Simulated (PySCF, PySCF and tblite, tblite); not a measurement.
# C3H4GeO2: a path driven as rotation about a bond, and NMR exchange

Aim: the barrier and rate of rotation about a bond in C3H4GeO2 (`C#CC(=O)[O][GeH3]`), and what it does to NMR lines.

Programs: PySCF 2.14.0 with density-fitted response routines of our own, and tblite 0.8.0. All values are computed, except where a source is named. Atoms count from 0 throughout.

### Step 1. The molecule as given

10 atoms, charge 0, multiplicity 1; geometry from: force field or distance geometry start.

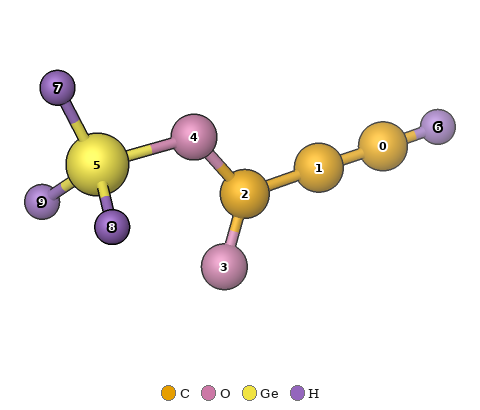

The starting geometry (carbon amber, oxygen pink, germanium yellow, hydrogen purple), atoms numbered.

### Step 2. GFN2-xTB relaxation, start minimum

What the job is given:

```
{"job": {"xc": "GFN2-xTB", "basis": "xTB", "kind": "relax"}, "charge": 0, "multiplicity": 1}
C      3.126200     0.672500    -0.228400
C      1.990100     0.240800    -0.251900
C      0.667700    -0.289300    -0.256000
O      0.454700    -1.452800    -0.676400
O     -0.397300     0.514600     0.184400
Ge    -2.123000    -0.063200     0.186900
H      4.103800     1.063900    -0.218400
H     -3.030900     1.068100     0.732200
H     -2.231300    -1.312400     1.104300
H     -2.551100    -0.437400    -1.248000
```

On the command line:

```sh
$ OMP_NUM_THREADS=1 python ens_run.py task.json out
```

The driver reads the study from task.json and runs its stages one after another.

Output:

```text
step      E/eV     max force
  0    -502.15504    3.628
  1    -502.25918    4.131
  2    -502.37823    2.954
  3    -502.39769    2.240
  4    -502.45274    0.660
  5    -502.48186    0.575
  6    -502.51874    0.966
  7    -502.55165    0.837
  8    -502.57791    0.441
  9    -502.59672    0.379
 10    -502.60949    0.424
 11    -502.62273    0.463
 12    -502.63311    0.317
 13    -502.64012    0.307
 14    -502.64464    0.236
 15    -502.64770    0.231
 16    -502.65062    0.249
 17    -502.65364    0.195
 18    -502.65628    0.157
 19    -502.65860    0.169
 20    -502.66085    0.149
 21    -502.66253    0.099
 22    -502.66329    0.069
 23    -502.66367    0.063
 24    -502.66409    0.067
 25    -502.66471    0.084
 26    -502.66544    0.086
 27    -502.66593    0.059
 28    -502.66610    0.024
 29    -502.66614    0.021
 30    -502.66617    0.015
 31    -502.66621    0.024
 32    -502.66627    0.034
 33    -502.66634    0.035
 34    -502.66642    0.027
 35    -502.66649    0.031
 36    -502.66655    0.031
 37    -502.66661    0.024
 38    -502.66667    0.028
 39    -502.66675    0.035
 40    -502.66686    0.036
 41    -502.66698    0.028
 42    -502.66707    0.024
 43    -502.66711    0.017
 44    -502.66713    0.012
 45    -502.66714    0.008
 46    -502.66715    0.007
 47    -502.66715    0.008
 48    -502.66716    0.006
 49    -502.66716    0.004
 50    -502.66716    0.001
```

The energy fell by 0.512 eV, and the atoms moved 0.18 Å (root mean square).

### Step 3. Relaxed scan, rotation

What the job is given:

```
{"job": {"xc": "GFN2-xTB", "basis": "xTB", "coordinate": [["t", [1, 2, 4, 5], 0.5], ["t", [3, 2, 4, 5], 0.5]], "kind": "drive"}, "charge": 0, "multiplicity": 1}
C      3.001219     0.642831    -0.227698
C      1.868564     0.247250    -0.224322
C      0.514340    -0.240374    -0.225562
O      0.203113    -1.351393    -0.597558
O     -0.374635     0.619082     0.212641
Ge    -2.041731    -0.146634     0.150425
H      3.993380     0.988870    -0.230992
H     -2.808850     1.018661     0.687629
H     -2.016260    -1.323926     1.064369
H     -2.330257    -0.449713    -1.280265
```

Output:

```text
point  coordinate     E/eV
  0    -75.600     -502.63310
  1    -61.000     -502.54091
  2    -46.100     -502.41440
  3    -30.800     -502.30264
  4    -15.400     -502.24834
  5     -0.200     -502.21321
  6     15.000     -502.20166
  7     30.100     -502.20749
  8     45.100     -502.21963
  9     60.100     -502.23790
 10     75.100     -502.24858
 11     90.000     -502.25359
```

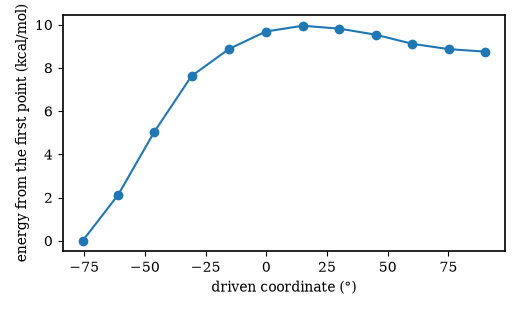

Energy along the scan.

### Step 4. Nudged elastic band, leg 1

Changed since step 3:

```diff
@@ -1,2 +1,2 @@
-{"job": {"xc": "GFN2-xTB", "basis": "xTB", "coordinate": [["t", [1, 2, 4, 5], 0.5], ["t", [3, 2, 4, 5], 0.5]], "kind": "drive"}, "charge": 0, "multiplicity": 1}
+{"job": {"xc": "GFN2-xTB", "basis": "xTB", "kind": "neb"}, "charge": 0, "multiplicity": 1}
 C      3.001219     0.642831    -0.227698
```

Output:

```text
image   E - E0 / eV
  0       0.0000
  1       0.0826
  2       0.2581
  3       0.4038
  4       0.4598
  5       0.4328
  6       0.3935
```

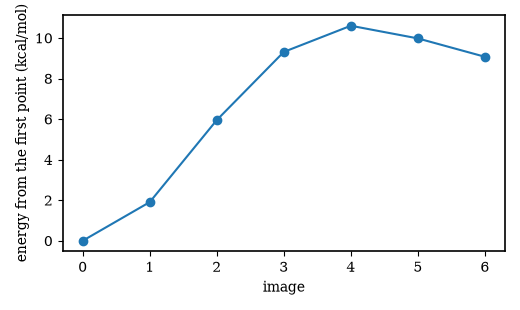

Energy along the band.

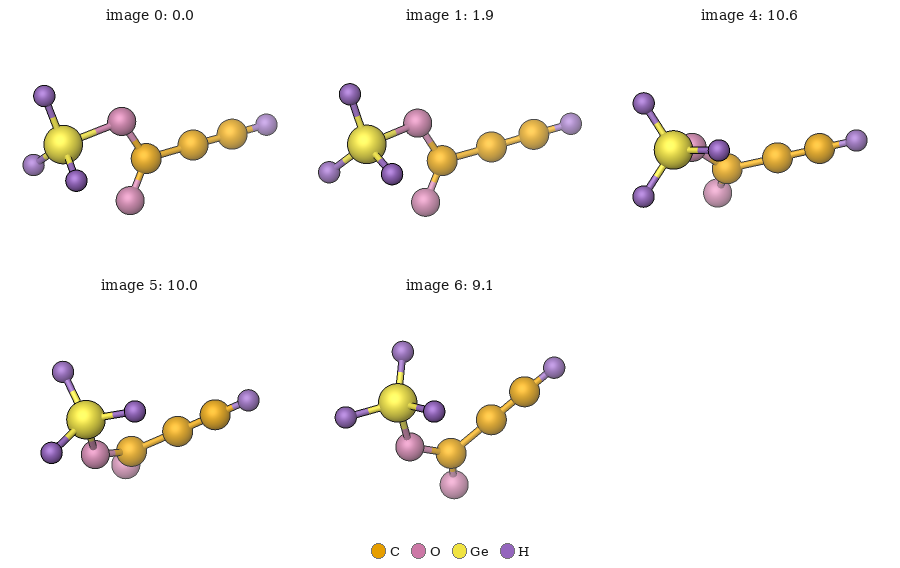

Images along the band, with energies in kcal/mol.

### Step 5. Saddle search, leg 1

What the job is given:

```
{"job": {"xc": "GFN2-xTB", "basis": "xTB", "kind": "saddle"}, "charge": 0, "multiplicity": 1}
C      2.501191     0.310039     0.451144
C      1.580017     0.121813    -0.295167
C      0.493979    -0.087440    -1.227295
O      0.653881    -0.536580    -2.326060
O     -0.702728     0.318382    -0.780672
Ge    -1.771333    -0.090111     0.554731
H      3.311476     0.472798     1.100881
H     -2.646510     1.116764     0.572804
H     -0.948055    -0.272651     1.799362
H     -2.471917    -1.353014     0.150271
```

Output:

```text
step      E/eV     max force
  0    -502.20735   0.0203
  1    -502.20400   0.1618
  2    -502.20618   0.0475
  3    -502.20706   0.0173
  4    -502.20630   0.0168
  5    -502.20534   0.0283
  6    -502.20457   0.0220
  7    -502.20393   0.0982
  8    -502.20422   0.0085
  9    -502.20401   0.0310
 10    -502.20409   0.0064
 11    -502.20402   0.0045
 12    -502.20402   0.0010
lowest wavenumbers (cm-1): -71.7 78.2 96.6 147.6 210.7 392.2
```

Point group C1; 1 imaginary mode, 72i cm⁻¹, carried by O4, O3, C0, Ge5. It was not shown to link both ends.

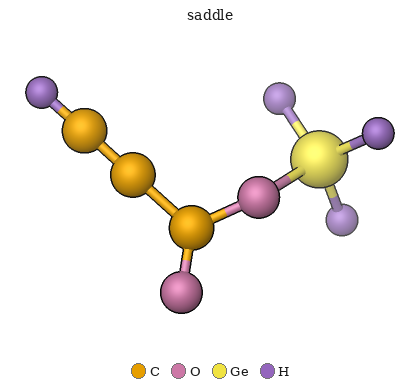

The saddle point.

### Step 6. Saddle search, leg 1

What the job is given:

```
{"job": {"xc": "GFN2-xTB", "basis": "xTB", "kind": "saddle"}, "charge": 0, "multiplicity": 1}
C      2.563514     0.329547     0.437263
C      1.647034     0.085158    -0.297780
C      0.522544    -0.166541    -1.170598
O      0.608617    -0.723065    -2.227230
O     -0.627891     0.341887    -0.704346
Ge    -1.817945    -0.050867     0.522927
H      3.375417     0.544465     1.069422
H     -2.621274     1.204531     0.500640
H     -1.092325    -0.295817     1.817455
H     -2.557692    -1.269299     0.052246
```

Output:

```text
step      E/eV     max force
  0    -502.20166   0.0341
  1    -502.20353   0.0830
  2    -502.20276   0.0248
  3    -502.20361   0.0347
  4    -502.20393   0.0312
  5    -502.20401   0.0094
  6    -502.20402   0.0000
lowest wavenumbers (cm-1): -71.7 78.2 96.8 147.6 210.7 392.3
```

Point group C1; 1 imaginary mode, 72i cm⁻¹, carried by O4, O3, C0, Ge5. It was not shown to link both ends.

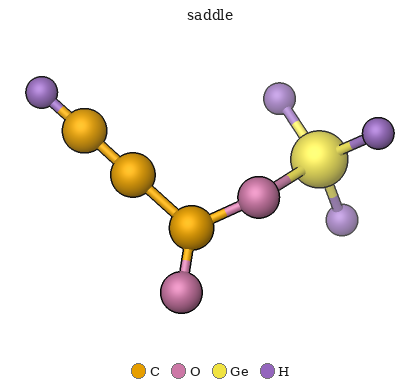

The saddle point.

### Step 7. Shieldings, start: PBE0/pcSseg-1

What the job is given:

```
{"job": {"kind": "nmr", "xc": "PBE0", "basis": "pcSseg-1", "pop": false}, "charge": 0, "multiplicity": 1}
C      3.001219     0.642831    -0.227698
C      1.868564     0.247250    -0.224322
C      0.514340    -0.240374    -0.225562
O      0.203113    -1.351393    -0.597558
O     -0.374635     0.619082     0.212641
Ge    -2.041731    -0.146634     0.150425
H      3.993380     0.988870    -0.230992
H     -2.808850     1.018661     0.687629
H     -2.016260    -1.323926     1.064369
H     -2.330257    -0.449713    -1.280265
```

Output:

```text
coarse grid: 43208 points
cycle   1  E = -2343.1053095969  dE =  4.091e-01  |g| = 1.271e+00  |ddm| = 3.354e+00
cycle   2  E = -2342.7613111098  dE =  3.440e-01  |g| = 1.844e+00  |ddm| = 2.007e+00
cycle   3  E = -2343.2813269080  dE = -5.200e-01  |g| = 3.979e-01  |ddm| = 1.447e+00
cycle   4  E = -2343.3071881158  dE = -2.586e-02  |g| = 1.347e-01  |ddm| = 3.303e-01
cycle   5  E = -2343.3097861511  dE = -2.598e-03  |g| = 5.104e-02  |ddm| = 9.812e-02
cycle   6  E = -2343.3102305964  dE = -4.444e-04  |g| = 5.814e-03  |ddm| = 3.613e-02
cycle   7  E = -2343.3102340153  dE = -3.419e-06  |g| = 2.867e-03  |ddm| = 5.817e-03
final grid: 90568 points
cycle   8  E = -2343.3102056862  dE =  6.535e-06  |g| = 5.870e-03  |ddm| = 6.208e-03
cycle   9  E = -2343.3101708192  dE =  3.487e-05  |g| = 1.316e-02  |ddm| = 1.258e-02
cycle  10  E = -2343.3102141765  dE = -4.336e-05  |g| = 5.725e-04  |ddm| = 8.754e-03
cycle  11  E = -2343.3102142425  dE = -6.601e-08  |g| = 9.340e-05  |ddm| = 4.432e-04
cycle  12  E = -2343.3102142442  dE = -1.646e-09  |g| = 2.237e-05  |ddm| = 7.821e-05
cycle  13  E = -2343.3102142443  dE = -8.777e-11  |g| = 5.532e-06  |ddm| = 1.716e-05
converged SCF energy = -2343.3102142443

GIAO shielding tensors (ppm)
atom      isotropic    diamagn.    paramagn.     s11        s22        s33       span
  0 C      103.226     257.642    -154.416     29.873     46.077    233.727    203.854
  1 C      107.812     246.001    -138.189      7.034     22.475    293.927    286.893
  2 C       23.008     254.578    -231.571    -67.377     54.504     81.896    149.274
  3 O     -123.116     404.211    -527.327   -345.003   -255.898    231.554    576.557
  4 O      108.344     406.695    -298.351    -59.786    166.551    218.268    278.055
  5 Ge    1435.692    2755.614   -1319.921   1320.708   1396.777   1589.592    268.884
  6 H       29.374      32.857      -3.482     24.745     25.083     38.295     13.550
  7 H       27.061      28.432      -1.371     20.414     22.639     38.130     17.717
  8 H       26.608      28.455      -1.848     19.931     22.439     37.452     17.521
  9 H       26.609      28.373      -1.764     19.933     22.437     37.457     17.524
```

Wall time 12 s (1 thread of Arm Neoverse V1, shared host); peak memory 0.68 GiB.

In short: HOMO -8.28 eV, LUMO -1.39 eV; dipole 1.33 D.

### Step 8. Shieldings, saddle of leg 1: PBE0/pcSseg-1

What the job is given:

```
{"job": {"kind": "nmr", "xc": "PBE0", "basis": "pcSseg-1", "pop": false}, "charge": 0, "multiplicity": 1}
C      2.561430     0.299389     0.420730
C      1.627043     0.134888    -0.314301
C      0.493580    -0.067850    -1.188310
O      0.575294    -0.569441    -2.272621
O     -0.657546     0.407253    -0.689520
Ge    -1.801208    -0.092358     0.545422
H      3.388165     0.442739     1.053928
H     -2.721291     1.079027     0.508740
H     -1.051487    -0.247967     1.840559
H     -2.413981    -1.385680     0.095374
```

Output:

```text
coarse grid: 43208 points
cycle   1  E = -2343.0754921379  dE =  4.097e-01  |g| = 1.297e+00  |ddm| = 3.270e+00
cycle   2  E = -2342.6129755248  dE =  4.625e-01  |g| = 2.006e+00  |ddm| = 2.504e+00
cycle   3  E = -2343.2594648402  dE = -6.465e-01  |g| = 4.394e-01  |ddm| = 2.007e+00
cycle   4  E = -2343.2924294172  dE = -3.296e-02  |g| = 1.319e-01  |ddm| = 3.990e-01
cycle   5  E = -2343.2946646562  dE = -2.235e-03  |g| = 5.846e-02  |ddm| = 1.126e-01
cycle   6  E = -2343.2952654851  dE = -6.008e-04  |g| = 7.247e-03  |ddm| = 4.616e-02
cycle   7  E = -2343.2952728817  dE = -7.397e-06  |g| = 2.760e-03  |ddm| = 7.561e-03
final grid: 90568 points
cycle   8  E = -2343.2952809469  dE =  4.459e-06  |g| = 5.126e-03  |ddm| = 5.761e-03
cycle   9  E = -2343.2952575663  dE =  2.338e-05  |g| = 1.097e-02  |ddm| = 1.038e-02
cycle  10  E = -2343.2952870754  dE = -2.951e-05  |g| = 8.049e-04  |ddm| = 7.123e-03
cycle  11  E = -2343.2952871969  dE = -1.215e-07  |g| = 1.192e-04  |ddm| = 5.525e-04
cycle  12  E = -2343.2952871997  dE = -2.812e-09  |g| = 3.391e-05  |ddm| = 1.185e-04
cycle  13  E = -2343.2952871999  dE = -1.869e-10  |g| = 8.142e-06  |ddm| = 2.725e-05
converged SCF energy = -2343.2952871999

GIAO shielding tensors (ppm)
atom      isotropic    diamagn.    paramagn.     s11        s22        s33       span
  0 C      105.170     256.596    -151.426     32.292     53.035    230.183    197.892
  1 C      108.036     260.493    -152.457      6.150     24.933    293.024    286.874
  2 C       30.219     243.709    -213.490    -74.703     73.276     92.084    166.787
  3 O     -179.352     401.075    -580.427   -500.965   -304.448    267.357    768.322
  4 O      165.316     408.189    -242.873     16.838    188.828    290.281    273.443
  5 Ge    1413.541    2756.300   -1342.759   1305.400   1333.730   1601.493    296.092
  6 H       29.360      33.034      -3.674     24.749     25.328     38.002     13.253
  7 H       26.688      28.399      -1.711     19.980     22.438     37.647     17.667
  8 H       26.303      28.984      -2.681     19.632     23.078     36.199     16.567
  9 H       26.493      28.395      -1.902     19.819     22.285     37.375     17.556
```

Wall time 12 s (1 thread of Arm Neoverse V1, shared host); peak memory 0.69 GiB.

Key values: HOMO -8.15 eV, LUMO -1.47 eV; dipole 4.11 D.

### Step 9. Shieldings, end: PBE0/pcSseg-1

What the job is given:

```
{"job": {"kind": "nmr", "xc": "PBE0", "basis": "pcSseg-1", "pop": false}, "charge": 0, "multiplicity": 1}
C      2.088969     0.622255     0.459642
C      1.366012     0.196409    -0.399822
C      0.488196    -0.317171    -1.432047
O      0.863046    -0.578790    -2.539297
O     -0.784151    -0.480089    -1.056573
Ge    -1.541438    -0.155116     0.524031
H      2.740351     0.994973     1.196446
H     -1.376819     1.303089     0.827060
H     -0.863392    -1.013159     1.548461
H     -2.935287    -0.563712     0.201661
```

Output:

```text
coarse grid: 43208 points
cycle   1  E = -2343.0813344680  dE =  4.028e-01  |g| = 1.296e+00  |ddm| = 3.322e+00
cycle   2  E = -2342.5379481922  dE =  5.434e-01  |g| = 2.093e+00  |ddm| = 2.459e+00
cycle   3  E = -2343.2597454795  dE = -7.218e-01  |g| = 4.755e-01  |ddm| = 2.037e+00
cycle   4  E = -2343.2987612928  dE = -3.902e-02  |g| = 1.426e-01  |ddm| = 4.338e-01
cycle   5  E = -2343.3012783343  dE = -2.517e-03  |g| = 6.880e-02  |ddm| = 1.244e-01
cycle   6  E = -2343.3021250278  dE = -8.467e-04  |g| = 8.215e-03  |ddm| = 5.195e-02
cycle   7  E = -2343.3021362393  dE = -1.121e-05  |g| = 2.392e-03  |ddm| = 8.647e-03
cycle   8  E = -2343.3021372124  dE = -9.732e-07  |g| = 6.831e-04  |ddm| = 2.202e-03
final grid: 90568 points
cycle   9  E = -2343.3021672076  dE =  2.922e-07  |g| = 1.342e-03  |ddm| = 2.118e-03
cycle  10  E = -2343.3021655688  dE =  1.639e-06  |g| = 2.928e-03  |ddm| = 2.948e-03
cycle  11  E = -2343.3021676454  dE = -2.077e-06  |g| = 1.752e-04  |ddm| = 2.015e-03
cycle  12  E = -2343.3021676522  dE = -6.875e-09  |g| = 2.949e-05  |ddm| = 1.496e-04
cycle  13  E = -2343.3021676524  dE = -1.646e-10  |g| = 1.093e-05  |ddm| = 2.612e-05
converged SCF energy = -2343.3021676524

GIAO shielding tensors (ppm)
atom      isotropic    diamagn.    paramagn.     s11        s22        s33       span
  0 C      103.378     257.201    -153.823     34.231     48.342    227.562    193.331
  1 C      108.897     264.368    -155.470      6.961     27.134    292.597    285.636
  2 C       31.574     241.766    -210.193    -70.128     72.491     92.359    162.486
  3 O     -155.967     398.969    -554.936   -471.633   -260.800    264.531    736.164
  4 O      139.230     403.635    -264.405    -73.052    227.518    263.224    336.275
  5 Ge    1419.231    2756.737   -1337.506   1327.648   1333.354   1596.690    269.043
  6 H       29.223      33.276      -4.053     24.559     25.360     37.750     13.190
  7 H       26.548      29.233      -2.685     20.132     22.687     36.825     16.693
  8 H       26.544      29.262      -2.717     20.127     22.693     36.813     16.685
  9 H       26.764      28.253      -1.489     19.813     22.276     38.202     18.389
```

Run time: 12 s. Hardware: 1 thread of Arm Neoverse V1, shared host; peak memory 0.69 GiB.

This run: HOMO -8.25 eV, LUMO -1.41 eV; dipole 5.02 D.

### Step 10. Kinetics and line shapes

What the job is given:

```
{"job": {"smiles": "C#CC(=O)[O][GeH3]", "charge": 0, "mult": 1, "motion": "rotation", "what": "ester", "atoms": [2, 4], "drives": [{"terms": [["t", [1, 2, 4, 5], 0.5], ["t", [3, 2, 4, 5], 0.5]], "by": 180, "n": 12}], "study": "path", "level": {"kind": "nmr", "xc": "PBE0", "basis": "pcSseg-1"}, "fields": [80, 100, 360], "first": 0, "seed": 31, "kind": "path"}, "charge": 0, "multiplicity": 1}
C      3.001219     0.642831    -0.227698
C      1.868564     0.247250    -0.224322
C      0.514340    -0.240374    -0.225562
O      0.203113    -1.351393    -0.597558
O     -0.374635     0.619082     0.212641
Ge    -2.041731    -0.146634     0.150425
H      3.993380     0.988870    -0.230992
H     -2.808850     1.018661     0.687629
H     -2.016260    -1.323926     1.064369
H     -2.330257    -0.449713    -1.280265
```

Output:

```text
stationary points (kcal/mol above the start)
  n  kind          group   xTB      DFT    lowest mode
  0  minimum      Cs       0.00     0.00      87.2
  1  saddle       C1      10.68     9.32     -71.7
  2  minimum      Cs       9.07     4.71      77.3

GFN2-xTB energies: T/K, barrier G, reaction G (kcal/mol), k forward, k back (1/s)
 150.00     9.73     8.25     0.0422   4.45e+10
 200.00     9.72     8.16        200   1.64e+11
 250.00     9.73     8.07   3.24e+04   3.64e+11
 298.15     9.76     7.98   8.72e+05   6.16e+11
 350.00     9.80     7.89    1.1e+07   9.29e+11
 400.00     9.86     7.81   6.82e+07   1.25e+12
 500.00    10.01     7.64   8.79e+08   1.93e+12

PBE0/pcSseg-1 + D3(BJ) energies: T/K, barrier G, reaction G (kcal/mol), k forward, k back (1/s)
 150.00     8.36     3.88       4.09   1.86e+06
 200.00     8.36     3.79   6.17e+03   8.55e+07
 250.00     8.37     3.70   5.04e+05   8.61e+08
 298.15     8.40     3.61   8.71e+06   3.87e+09
 350.00     8.44     3.52   7.82e+07   1.24e+10
 400.00     8.50     3.44   3.79e+08   2.86e+10
 500.00     8.65     3.28   3.47e+09   9.38e+10
```

Barriers by level (kcal/mol; entropies in cal/(mol K)). Zero-point and thermal terms come from xTB in every row. ΔG‡ leaves symmetry out; the rate counts equivalent paths (a factor of 2); effective ΔG‡, where given, is the barrier that would give that rate by Eyring's equation alone:

| level | ΔE‡ | with zero-point | ΔH‡ | ΔS‡ | ΔG‡ (298 K) | ΔE of reaction | k at 298 K (1/s) | effective ΔG‡ |
| --- | --- | --- | --- | --- | --- | --- | --- | --- |
| GFN2-xTB | 10.68 | 9.84 | 9.62 | -0.5 | 9.76 | 9.07 | 8.7e+05 | 9.35 |
| PBE0/pcSseg-1 + D3(BJ) | 9.32 | 8.48 | 8.26 | -0.5 | 8.40 | 4.71 | 8.7e+06 | 7.99 |

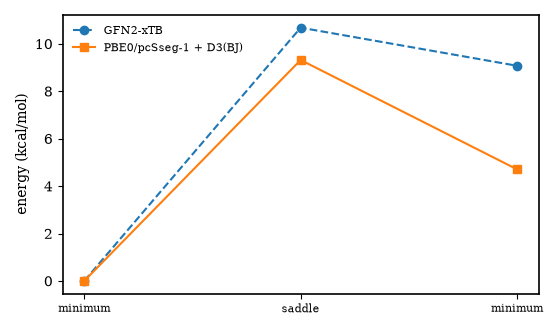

The xTB stationary points, at both levels.

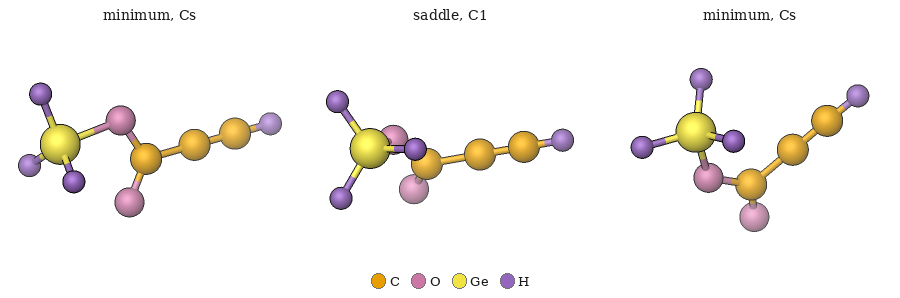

The stationary points in order.

Sites that the driver pairs across this motion, and where their lines would merge (no couplings; faster rotations or exchange between molecules can average them sooner):

| nucleus | sites: shielding (ppm) | proton frequency (MHz) | spread (Hz) | coalescence (K) | lines at 298 K |
| --- | --- | --- | --- | --- | --- |
| ¹⁷O | O3: -123.1; O3 (end): -156.0 | 360 | 1604 | not given | – |
| ¹⁷O | O4: 108.3; O4 (end): 139.2 | 360 | 1508 | not given | – |
| ¹³C | C2: 23.0; C2 (end): 31.6 | 360 | 776 | not given | – |
| ¹³C | C1: 107.8; C1 (end): 108.9 | 360 | 98 | not given | – |
| ¹H | H6: 29.37; H6 (end): 29.22 | 360 | 54 | not given | – |
| ¹H | H7, H8, H9: 26.76; H7, H8, H9 (end): 26.62 | 360 | 50 | not given | – |

A dash: the driver gave no coalescence for this row (it judged the minor form too scarce).

Rows that set an atom against itself at the end compare its shielding in the two forms.

Lines of quadrupolar nuclei are broad, so their coalescence could hardly be seen.

### Step 11. Outcome

| quantity | value |
| --- | --- |
| barrier (PBE0/pcSseg-1 + D3(BJ)) | ΔE‡ 9.3, ΔG‡(298 K) 8.4 kcal/mol |
| barrier (GFN2-xTB) | ΔE‡ 10.7 kcal/mol |
| rate at 298 K | 8.7e+06 s⁻¹ |
| end of the path | 4.7 kcal/mol from the start |

In words: The barrier is 9.3 kcal/mol at the DFT level (xTB: 10.7); with thermal terms and the count of paths the DFT value gives a rate of 8.7e+06 s⁻¹ at 298 K. An error of 1.4 kcal/mol changes that rate tenfold. It was not proven that each saddle links the two ends.
